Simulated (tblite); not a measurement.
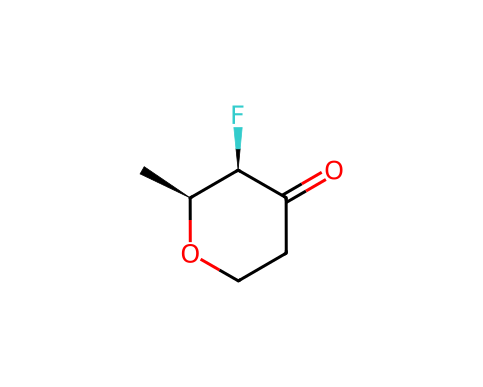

Figure made from data computed with tblite.

Q: Transcribe the drawing into SMILES.

A: C[C@@H]1OCCC(=O)[C@@H]1F

Q: What is the molecular formula?

A: C6H9FO2.

Q: An optimisation with GFN2-xTB gave a structure of which point group?

A: C1.

The GFN2-xTB harmonic vibrations run behind this (18 atoms in its input) took 0.94 s (wall time) on one thread of Arm Neoverse N1, with a peak memory of 0.18 GiB. The host was shared with other jobs, which can slow a run.
